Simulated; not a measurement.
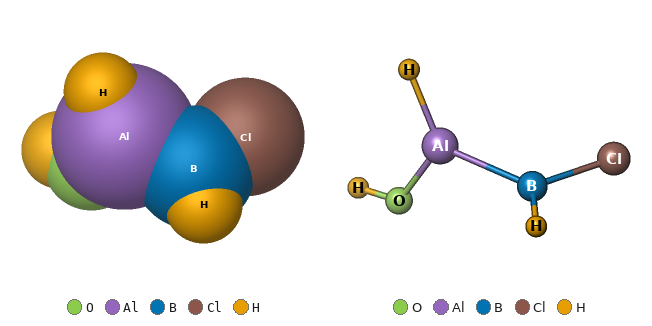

The picture comes from a calculation with the program.

Both panels show the same species.

### Count the atoms of each element.

AlBClH3O, 7 atoms: 1 aluminium, 1 boron, 1 chlorine, 3 hydrogen and 1 oxygen.

### How many sets of symmetry-equivalent atoms are there?

7: 1 O, 1 Al, 1 B, 1 Cl, 1 H, 1 H, 1 H.

### Give the symmetry (Schoenflies symbol).

C1.

### Write the SMILES.

[OH][AlH][BH]Cl

Time and hardware: the PBE0-D4/def2-TZVP relaxation behind this (7 atoms in its input) needed 1.8 min on 2 threads of Arm Neoverse V1. The host was shared with other jobs. The program was a development build.
